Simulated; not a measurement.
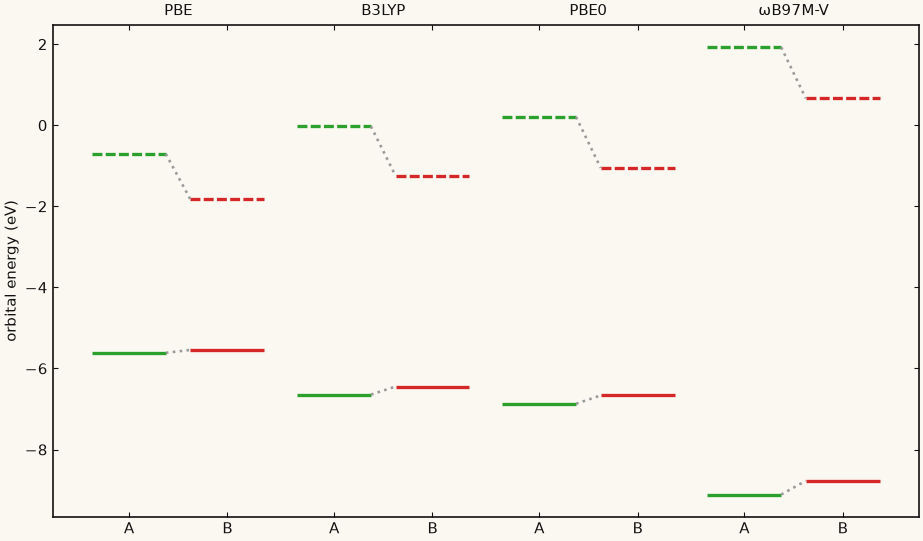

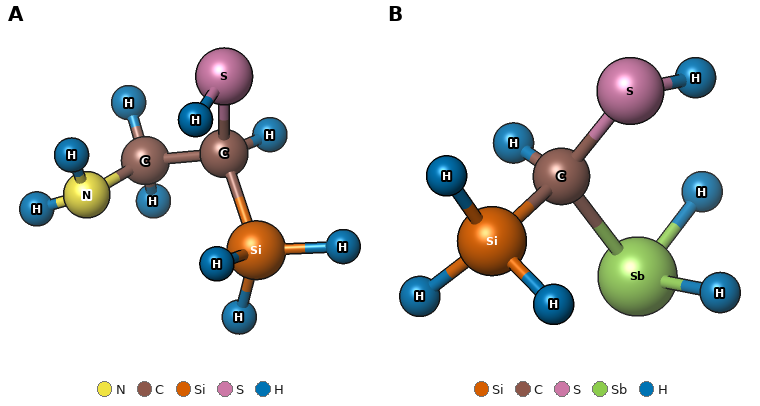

One change: A, C₂H₉NSSi (SMILES NC[C@H]([SiH3])S), becomes B, CH₇SSbSi (SMILES [SiH3][C@@H](S)[SbH2]). CH₄N (bound through C) on C is replaced by SbH₂. HOMO (solid) and LUMO (dashed) computed in def2-TZVPP at PBE0-D4/def2-TZVP geometries, both minima by their frequencies, gas phase. Empty levels above zero depend strongly on the basis.

Q: What does the change do to HOMO and LUMO?

A: PBE: the HOMO rises by 0.07 eV, the LUMO falls by 1.12 eV, and the separation goes from 4.91 to 3.71 eV. B3LYP: the HOMO rises by 0.20 eV, the LUMO falls by 1.22 eV, and the separation goes from 6.62 to 5.20 eV. PBE0: the HOMO rises by 0.21 eV, the LUMO falls by 1.26 eV, and the separation goes from 7.08 to 5.61 eV. ωB97M-V: the HOMO rises by 0.34 eV, the LUMO falls by 1.26 eV, and the separation goes from 11.03 to 9.43 eV.

Q: Do the functionals agree on the effect?

A: They agree on the direction for both levels; the HOMO shift lies between 0.07 and 0.34 eV and the LUMO shift between −1.26 and −1.12 eV, while the separations themselves differ by up to 6.1 eV between functionals.

Caveats: core potentials past krypton; spin-orbit coupling is left out, and with Sb it can shift these values; one conformer of each flexible molecule.
